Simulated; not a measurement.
**Y3Sc: one candidate structure**

Where does Y3Sc go from the start given, A15 type (Pm-3n, No. 223)?

Computed with an electronic-structure code (DFT PBE, scalar-relativistic, plane waves, PAW, unless a step's input says otherwise).

### 1 The structure to begin with

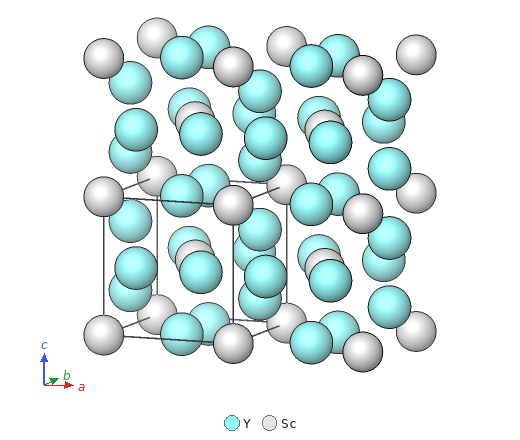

The starting structure, seen slightly off an axis (yttrium teal, scandium white). 2×1×2 cells are drawn. Atoms on the faces are drawn again on the opposite ones.

As a file:

```xyz
8
Lattice="5.9072 0.0000 0.0000 0.0000 5.9072 0.0000 0.0000 0.0000 5.9072" Properties=species:S:1:pos:R:3 pbc="T T T"
Y     0.0000    2.9536    1.4768
Y     0.0000    2.9536    4.4304
Y     1.4768    0.0000    2.9536
Y     4.4304    0.0000    2.9536
Y     2.9536    4.4304    0.0000
Y     2.9536    1.4768    0.0000
Sc    0.0000    0.0000    0.0000
Sc    2.9536    2.9536    2.9536
```

### 2 Quick check of gap, pressure and forces

Input file input.yaml:

```yaml
crystal:
  lattice:
    - [5.907232974, 0.0, 0.0]
    - [0.0, 5.907232974, 0.0]
    - [0.0, 0.0, 5.907232974]
  atoms:
    - { symbol: "Y", position: [0.0, 0.5, 0.25] }
    - { symbol: "Y", position: [0.0, 0.5, 0.75] }
    - { symbol: "Y", position: [0.25, 0.0, 0.5] }
    - { symbol: "Y", position: [0.75, 0.0, 0.5] }
    - { symbol: "Y", position: [0.5, 0.75, 0.0] }
    - { symbol: "Y", position: [0.5, 0.25, 0.0] }
    - { symbol: Sc, position: [0.0, 0.0, 0.0] }
    - { symbol: Sc, position: [0.5, 0.5, 0.5] }
basis:
  ecutwfc: 420
kpoints:
  mp_grid: { grid: [4, 4, 4] }
hamiltonian:
  xc: pbe
scf:
  occupations: { method: gaussian, width: 0.1 }
  lower_state_search: "off"
output:
  forces: true
  stress: true
  eigenvalues: true
```

Launch:

```console
$ dft run input.yaml --threads 1 --pin off --max-ram 2560MiB --backend cpu --events-out ev --progress --plain --runs-dir out
```

Log (excerpt; [...] marks lines left out):

```text
Warning: RAYON_NUM_THREADS=1 ignored (pool sized by the plan → 1); use --threads N
[...]
Pseudopotentials: kind: paw
Pseudopotential: Y, paw, valence charge 11, recommended cutoff 420 eV (normal), Y.paw
Pseudopotential: Sc, paw, valence charge 11, recommended cutoff 420 eV (normal), Sc.paw
Functional definition: PBE
[...]
Crystal: 8 atoms, lattice volume = 206.135 Å³
Basis set: ecut = 420 eV, 3959 PW (Γ), exchange–correlation on 80×80×80 points (8 copies of the dense FFT grid, shifted against one another)
Bands: 53, of which v1, the nominal top of the filled ones, is band 44 counted from 1 (43 counted from 0)
Symmetry: 48 space group operations
Space group: Pm-3n (ITA 223), of the structure as read, at distance tolerance 5.9e-5 Å
[...]
Entropy (-TS):   -0.117541 eV (-14.693 meV/atom)
Fermi energy:    11.578322 eV
[...]
--- Forces (eV/Å), atoms counted from 1 ---
  atom   1  Y     -0.00000000     0.00000000    -0.00000000
  atom   2  Y     -0.00000000     0.00000000     0.00000000
  atom   3  Y     -0.00000000    -0.00000000     0.00000000
  atom   4  Y     -0.00000000     0.00000000    -0.00000000
  atom   5  Y      0.00000000    -0.00000000     0.00000000
  atom   6  Y     -0.00000000    -0.00000000     0.00000000
  atom   7  Sc     0.00000000    -0.00000000    -0.00000000
  atom   8  Sc     0.00000000    -0.00000000     0.00000000
[...]
--- Stress (GPa, compression-positive) ---
       10.754378       0.000000       0.000000
        0.000000      10.754378       0.000000
        0.000000       0.000000      10.754378
  P = ⅓ Tr σ = 10.7544 GPa (107.544 kbar)
--- Band table (eV; the first three rows and the last of 10) ---
[...]
```

Wall time 4.8 s (1 thread of Arm Neoverse V2, shared host); peak memory 0.44 GiB.

The probe gives pressure 10.8 GPa, largest force 0.00 eV/Å, gap on this mesh none (metal). Stress or forces are large, so a loose relaxation on a coarse mesh comes first.

(Part 1 of 4 ends here.)
